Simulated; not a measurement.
Single-point calculation of WSe$_{2}$

System: WSe$_{2}$ (3 atoms in the cell).
Method: DFT, r2SCAN, plane waves, PAW, no spin polarisation.

The structure was built on a prototype by a generator. Some settings of this run were made unusual or wrong on purpose. The geometry comes from this level: r2SCAN.

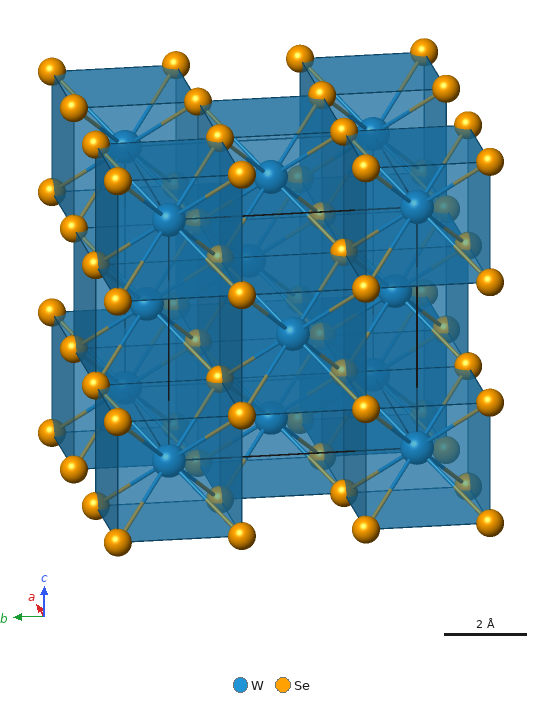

*The structure as given in the input (polyhedral view of the cell 4 times as large as that of the calculation, set on its symmetry axes, seen at an oblique angle; polyhedra are completed across the faces of the cell). An atom can appear more than once, as a periodic image.*

The input:
```yaml
crystal:
  lattice:
    - [0.0, 3.0924832564, 3.0924832564]
    - [3.0924832564, 0.0, 3.0924832564]
    - [3.0924832564, 3.0924832564, 0.0]
  atoms:
    - { symbol: W, position: [0.0, 0.0, 0.0] }
    - { symbol: Se, position: [0.25, 0.25, 0.25] }
    - { symbol: Se, position: [0.75, 0.75, 0.75] }
kpoints:
  mp_grid: { grid: [1, 1, 1] }
hamiltonian:
  xc: r2scan
scf:
  occupations: { method: fermi_dirac, width: 0.02 }
output:
  optics:
    e_range: [0.5, 10]
    de: 0.1
    sigma: 0.15
    scissors: 0
    scheme: fermi_dirac
    drude_damping: 0.02
    bands: scf
```

Launch command:
```bash
dft run input.yaml --threads 4 --pin off --max-ram 3686MiB --backend cpu --events-out ev --progress --plain --runs-dir out
```

Log:
```
Engine: dft, aarch64-unknown-linux-gnu
Pseudopotentials: kind: paw
Pseudopotential: W, paw, valence charge 14, recommended cutoff 500 eV (meta_gga), W.paw
Pseudopotential: Se, paw, valence charge 16, recommended cutoff 500 eV (meta_gga), Se.paw
Functional definition: r2SCAN
  parameter k0 = 0.174
  parameter k1 = 0.065
  parameter a1 = 4.9479
  exchange = r2scan_x(k0 = k0, k1 = k1, a1 = a1)
  correlation = r2scan_c
Crystal: 3 atoms, lattice volume = 59.150 Å³
Basis set: ecut = 500 eV, 1459 PW (Γ), exchange–correlation on 128×128×128 points (64 copies of the dense FFT grid, shifted against one another)
Bands: 28, of which v1, the nominal top of the filled ones, is band 23 counted from 1 (22 counted from 0)
Symmetry: 48 space group operations
Space group: Fm-3m (ITA 225), of the structure as read, at distance tolerance 3.9e-5 Å
k-points: 1
Non-local potential: W, projectors of the file, l = 0: 3, l = 1: 2, l = 2: 2, l = 3: 1
Non-local potential: Se, projectors of the file, l = 0: 2, l = 1: 2, l = 2: 3, l = 3: 1
PAW form: soft (Blöchl's): semilocal exchange-correlation on the pseudo side does not see the compensation charge
PAW frozen core: W, regenerated for the run's functional (the file was generated under x = pbe(κ = 0.804, μ = 0.2195149727645171), c = pbe(β = 0.06672455060314922))
PAW frozen core: Se, regenerated for the run's functional (the file was generated under x = pbe(κ = 0.804, μ = 0.2195149727645171), c = pbe(β = 0.06672455060314922))
PAW one-centre angular grid: W, 590 points (default); XC on 160 Gauss nodes
PAW one-centre angular grid: Se, 590 points (default); XC on 160 Gauss nodes
Initial density: superposition of atomic densities (neutral atoms: chi_scale 0, normalization atom), corrected by the library's trained network
Initial wavefunctions: pseudopotential atomic-orbital guess
Functional: x = r2scan, c = r2scan; τ floored in thin density (d = 2e-4 eV/Å³)
SCF iter   1: F=—  HF=-21346.163783 eV  |F-HF|=—  |Δ(HF+E_count)|=         —  Δρ=4.78e-2  dr2=8.01e-1  dr2_τ=1.49e-1  ethr=1.77e-3  ⟨swp⟩=6.0  Hψ=111  notcnv=0
preconditioner: auto → LDOS  [insulator: Δε(μ)=5.116 eV  Ē_g=9.591 eV  σ=0.020 eV  W_gap=0.67  n_scr=14 (ndim 8)  ℏωp=20.5 eV  f_vac=0.054  D(μ)=66.67/eV (n_scr^D=2890)  ε∞_Penn≈5.6  β→1.0]
SCF iter   2: F=—  HF=-21346.077775 eV  |F-HF|=—  |Δ(HF+E_count)|=   8.60e-2  Δρ=2.44e-2  dr2=1.05e-1  dr2_τ=4.08e-2  ethr=1.74e-3  ⟨swp⟩=2.0  Hψ=50  notcnv=0
SCF iter   3: F=—  HF=-21346.355612 eV  |F-HF|=—  |Δ(HF+E_count)|=   2.78e-1  Δρ=1.48e-2  dr2=7.50e-2  dr2_τ=4.12e-3  ethr=2.29e-4  ⟨swp⟩=2.0  Hψ=47  notcnv=0
SCF iter   4: F=—  HF=-21346.398791 eV  |F-HF|=—  |Δ(HF+E_count)|=   4.32e-2  Δρ=9.74e-3  dr2=1.69e-2  dr2_τ=3.36e-3  ethr=1.63e-4  ⟨swp⟩=2.0  Hψ=55  notcnv=0
SCF iter   5: F=—  HF=-21346.442550 eV  |F-HF|=—  |Δ(HF+E_count)|=   4.38e-2  Δρ=7.42e-3  dr2=4.47e-2  dr2_τ=1.94e-3  ethr=3.66e-5  ⟨swp⟩=2.0  Hψ=55  notcnv=0  recentre
SCF iter   6: F=—  HF=-21346.440045 eV  |F-HF|=—  |Δ(HF+E_count)|=   2.50e-3  Δρ=5.32e-3  dr2=1.22e-2  dr2_τ=5.02e-4  ethr=3.66e-5  ⟨swp⟩=2.0  Hψ=31  notcnv=0
SCF iter   7: F=—  HF=-21346.450914 eV  |F-HF|=—  |Δ(HF+E_count)|=   1.09e-2  Δρ=5.97e-3  dr2=3.47e-2  dr2_τ=1.78e-3  ethr=2.64e-5  ⟨swp⟩=2.0  Hψ=40  notcnv=0  recentre
SCF iter   8: F=—  HF=-21346.451634 eV  |F-HF|=—  |Δ(HF+E_count)|=   7.19e-4  Δρ=1.56e-3  dr2=1.03e-3  dr2_τ=7.27e-5  ethr=2.64e-5  ⟨swp⟩=2.0  Hψ=40  notcnv=0
SCF iter   9: F=—  HF=-21346.452199 eV  |F-HF|=—  |Δ(HF+E_count)|=   5.65e-4  Δρ=9.79e-4  dr2=1.83e-4  dr2_τ=1.66e-5  ethr=2.24e-6  ⟨swp⟩=2.0  Hψ=40  notcnv=0
SCF iter  10: F=—  HF=-21346.452865 eV  |F-HF|=—  |Δ(HF+E_count)|=   6.66e-4  Δρ=5.38e-4  dr2=8.16e-5  dr2_τ=7.63e-6  ethr=3.98e-7  ⟨swp⟩=2.0  Hψ=45  notcnv=0
SCF iter  11: F=—  HF=-21346.453061 eV  |F-HF|=—  |Δ(HF+E_count)|=   1.96e-4  Δρ=1.00e-4  dr2=2.36e-6  dr2_τ=2.56e-7  ethr=1.77e-7  ⟨swp⟩=2.0  Hψ=41  notcnv=0
SCF iter  12: F=—  HF=-21346.453052 eV  |F-HF|=—  |Δ(HF+E_count)|=   8.94e-6  Δρ=6.85e-5  dr2=3.65e-6  dr2_τ=1.66e-7  ethr=5.12e-9  ⟨swp⟩=2.0  Hψ=38  notcnv=0
SCF iter  13: F=—  HF=-21346.453053 eV  |F-HF|=—  |Δ(HF+E_count)|=   7.29e-7  Δρ=4.89e-5  dr2=2.18e-6  dr2_τ=9.78e-8  ethr=5.12e-9  ⟨swp⟩=2.0  Hψ=33  notcnv=0
SCF iter  14: F=—  HF=-21346.453053 eV  |F-HF|=—  |Δ(HF+E_count)|=   1.95e-8  Δρ=3.61e-5  dr2=1.29e-6  dr2_τ=5.06e-8  ethr=4.75e-9  ⟨swp⟩=1.0  Hψ=28  notcnv=0
SCF iter  15: F=—  HF=-21346.453052 eV  |F-HF|=—  |Δ(HF+E_count)|=   7.44e-7  Δρ=2.62e-5  dr2=1.42e-7  dr2_τ=1.71e-8  ethr=2.80e-9  ⟨swp⟩=2.0  Hψ=36  notcnv=0
SCF iter  16: F=—  HF=-21346.453052 eV  |F-HF|=—  |Δ(HF+E_count)|=   3.99e-7  Δρ=1.54e-5  dr2=5.26e-8  dr2_τ=6.42e-9  ethr=3.09e-10  ⟨swp⟩=2.0  Hψ=38  notcnv=0
SCF iter  17: F=—  HF=-21346.453053 eV  |F-HF|=—  |Δ(HF+E_count)|=   1.40e-7  Δρ=7.71e-6  dr2=1.16e-8  dr2_τ=1.55e-9  ethr=1.14e-10  ⟨swp⟩=2.0  Hψ=38  notcnv=0
SCF iter  18: F=—  HF=-21346.453053 eV  |F-HF|=—  |Δ(HF+E_count)|=   3.39e-8  Δρ=2.60e-6  dr2=1.98e-9  dr2_τ=1.44e-10  ethr=2.52e-11  ⟨swp⟩=3.0  Hψ=52  notcnv=0
SCF iter  19: F=—  HF=-21346.453053 eV  |F-HF|=—  |Δ(HF+E_count)|=   3.69e-9  Δρ=6.82e-7  dr2=1.18e-10  dr2_τ=8.72e-12  ethr=4.30e-12  ⟨swp⟩=2.0  Hψ=38  notcnv=0
SCF iter  20: F=—  HF=-21346.453053 eV  |F-HF|=—  |Δ(HF+E_count)|=  3.71e-10  Δρ=2.87e-7  dr2=1.35e-11  dr2_τ=1.81e-12  ethr=1.00e-12  ⟨swp⟩=2.0  Hψ=31  notcnv=0
SCF iter  21: F=-21346.453053 eV  HF=-21346.453053 eV  |F-HF|=7.28e-12  |Δ(HF+E_count)|=  8.00e-11  Δρ=7.44e-8  dr2=1.26e-12  dr2_τ=2.54e-13  ethr=1.00e-12  ⟨swp⟩=2.0  Hψ=56  notcnv=0
SCF 1 converged in 21 iterations: F = -21346.453053 eV  dr2 = 1.26e-12
  greatest PAW one-centre occupation: 1.000 electrons in one spin orbital (limit 2), on the Se atom at site 2 (counted from 0), in its partial waves of l = 2
```

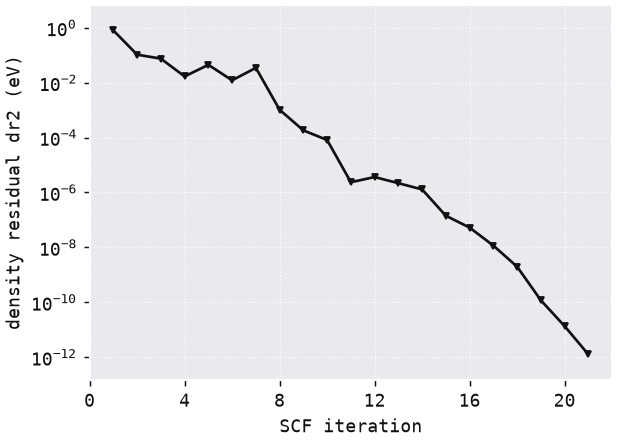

*Convergence of the self-consistent field: density residual dr2 against the SCF iteration.*

The residual falls unevenly and jumps up by a factor of two or more 2 times on the way down.

```
Optics k sum: 0 of 1 k-points
Optics k sum: 1 of 1 k-points
Optics k sum: 0 of 1 k-points
Optics k sum: 1 of 1 k-points
Optics k sum: 0 of 1 k-points
Optics k sum: 1 of 1 k-points
Optics k sum: 0 of 1 k-points
Optics k sum: 1 of 1 k-points
Optics k sum: 0 of 1 k-points
Optics k sum: 1 of 1 k-points
Optics k sum: 0 of 1 k-points
Optics k sum: 1 of 1 k-points
SCF converged after 21 iterations
Free energy (F): -21346.453053 eV
Harris-Foulkes:  -21346.453053 eV  (|F-HF|=7.28e-12)
Internal energy: -21346.375802 eV  (E = F + TS)
E sigma→0 (E₀):  -21346.414427 eV
Entropy (-TS):   -0.077250 eV (-25.750 meV/atom)
Fermi energy:    13.136306 eV
--- Per-component energies (eV) ---
  E_band       = -830.169020
  E_kinetic    = 702.843818
  E_local      = -5229.964576  (includes V_loc(G=0)·N_el)
  E_nonlocal   = -1186.366461
  E_hartree    = 2527.353254
  E_xc         = -446.254324
  E_vxc        = -472.238426  (∫ρ·V_xc dr)
  E_paw        = -12445.227993  (= ΣΔE_a)
  E_vpaw       = 277.099053  (= ΣTr[D̂ρ^β])
  E_aug_tail   = -0.000452  (compensation charges beyond the density's cutoff)
  E_vtau       = 23.751535  (kinetic-family band-sum trace: ∫τ·v_τ [+ j·A + Jᵃ·Aᵃ] dr)
  E_ewald      = -5264.641580
  E_core_change = -4.117489  (= ΣΔE_core)
  E_smearing   = -0.077250  (= −TS)
  E_closure    = 0.000000  (closes the sum)
  Σ components = -21346.453053   (vs F -21346.453053, Δ=0.00e0)
--- Band table (eV) ---
  k-point 0: bands = ["-61.6838", "-35.1899", "-35.1899", "-35.1899", "-35.1883", "-35.1883", "-35.1837", "-35.1837", "-35.1837", "-35.1723", "-35.1723", "-25.3308", "-25.3308", "-25.3308", "-2.6536", "1.8229", "7.6679", "7.6679", "7.6679", "13.0077", "13.0077", "13.1223", "13.1223", "13.1223", "18.4068", "18.4068", "18.4068", "18.5916"]
```

File optics_head.txt:
```
# E[eV]	eps2_interband_xx	eps2_interband_yy	eps2_interband_zz	eps2_interband_xy	eps2_interband_xz	eps2_interband_yz	eps1_interband_xx	eps1_interband_yy	eps1_interband_zz	eps1_interband_xy	eps1_interband_xz	eps1_interband_yz	eps2_xx	eps2_yy	eps2_zz	eps2_xy	eps2_xz	eps2_yz	eps1_xx	eps1_yy	eps1_zz	eps1
# format = dft-optics/6
# intraband_term = drude
# n_periodic_directions = 3
# eps1_interband_at_0(xx yy zz xy xz yz) = 161.387827 161.387827 161.387827 0.000000 0.000000 -0.000000
# k_sum = mesh_cells
# eps2_relative_error = 0.5492
# drude_weight_relative_error = 0.8727
# eps1_interband_at_0_relative_error = 1.9203
# f_sum_interband_n_eff(xx yy zz) = 13.220189 13.220189 13.220189
# f_sum_interband_n_eff_momentum_only(xx yy zz) = 10.692063 10.692063 10.692063
# fermi_ev = 13.852160
# fermi_mp_grid = 1 1 1
# fermi_mp_shift = 0 0 0
# occupation_method = fermi_dirac
# smearing_width_ev = 2e-2
# drude_damping_ev = 2e-2
# drude_plasma_energy_squared_ev2(xx yy zz xy xz yz) = 32.557033 32.557033 32.557033 -0.000000 -0.000000 0.000000
# drude_plasma_energy_ev(xx yy zz) = 5.705877 5.705877 5.705877
# f_sum_intraband_n_eff(xx yy zz) = 1.396633 1.396633 1.396633
# unresolved_interband_energy_squared_ev2(xx yy zz xy xz yz) = 0.000000 0.000000 0.000000 0.000000 0.000000 0.000000
# f_sum_unresolved_interband_n_eff(xx yy zz) = 0.000000 0.000000 0.000000
# f_sum_n_eff(xx yy zz) = 14.616822 14.616822 14.616822 of n_electrons = 46.000000
# loss_f_sum_n_eff(xx yy zz) = 14.649986 14.649986 14.649986
# perfect_screening_sum(xx yy zz) = 1.000000 1.000000 1.000000
# perfect_screening_sum_on_rows(xx yy zz) = 0.999991 0.999991 0.999991
# perfect_screening_limit(xx yy zz) = 1.000000 1.000000 1.000000
# the maxima of the summed bands' own loss function (the loss_summed_bands columns) are measured between the rows too: peak_sampling_summed_bands says what part of their heights the rows count for, and missed_extrema_summed_bands lists those of which they count for under four fifths, the half width
# peak_sampling_summed_bands_xx(least_part_sampled least_sampled_at_ev n_extrema n_missed) = 9.964053e-1 1.8919202906048629 5 0
# peak_sampling_summed_bands_yy(least_part_sampled least_sampled_at_ev n_extrema n_missed) = 9.964053e-1 1.8919202906048629 5 0
# peak_sampling_summed_bands_zz(least_part_sampled least_sampled_at_ev n_extrema n_missed) = 9.964053e-1 1.891920290604863 5 0
# n_bands = 28
# the loss_summed_bands columns' heights are not shown to be converged in n_bands (the SCF's count)
# valid_up_to_ev = 3.155207
# evaluated_top_ev = 85.800000
# all_electron_strengths = true
```

What the run reported:

```csv
quantity,value
outcome,converged
space group (tolerance 0.01 Å),Fm-3m (225)
electrons treated,46
free energy,−21346.4531 eV
Fermi energy,13.136 eV
band gap,none (metallic)
hardware,"4 threads of Arm Neoverse V1, 24 GiB of memory available, shared host"
wall time,10 s (CPU time 31 s)
peak memory,0.65 GiB
```

Diagnosis:

Some settings of this run were drawn to be unusual or wrong. It converged; results that depend on the unusual settings are not reference values. Warnings of the run: the optical spectrum is taken on partly filled bands.
